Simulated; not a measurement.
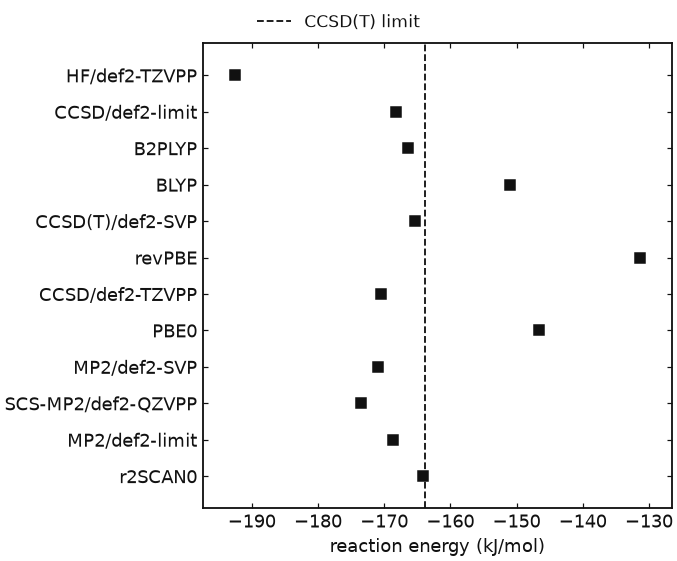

Electronic reaction energy of Si₂H₂Cl₂F₂ (F[SiH](F)[SiH](Cl)Cl) + SiH₄O (O[SiH3]) → Si₂H₄OF₂ (F[SiH](F)O[SiH3]) + SiH₂Cl₂ (Cl[SiH2]Cl) (SMILES in brackets) at several levels (functionals in def2-TZVPP unless a basis is named), isolated molecules at PBE0-D4 triple-zeta geometries, minima by their frequencies, no zero-point or thermal terms. The line is frozen-core CCSD(T) at the basis limit (MP2 extrapolated from triple and quadruple zeta, plus CCSD(T) less MP2 in a smaller set). B2PLYP holds a correlation term that converges slowly with the basis, so part of the distance to the limit is basis error. No dispersion term is added to B2PLYP. The distance of CCSD(T)/def2-SVP, CCSD/def2-TZVPP, MP2/def2-SVP and SCS-MP2/def2-QZVPP to the limit includes basis error.

> What range do the values span, the line included?

From −192.5 kJ/mol (HF/def2-TZVPP) to −131.4 kJ/mol (revPBE).

> What do zero-point energy and temperature add?

Zero-point change −1.0 kJ/mol; at 298.15 K and 1 bar the CCSD(T) limit plus thermal terms gives an enthalpy of reaction of −167.0 and a free energy of −168.7 kJ/mol (harmonic PBE0-D4 modes, ideal gas).

Caveats: one conformer of each flexible molecule.
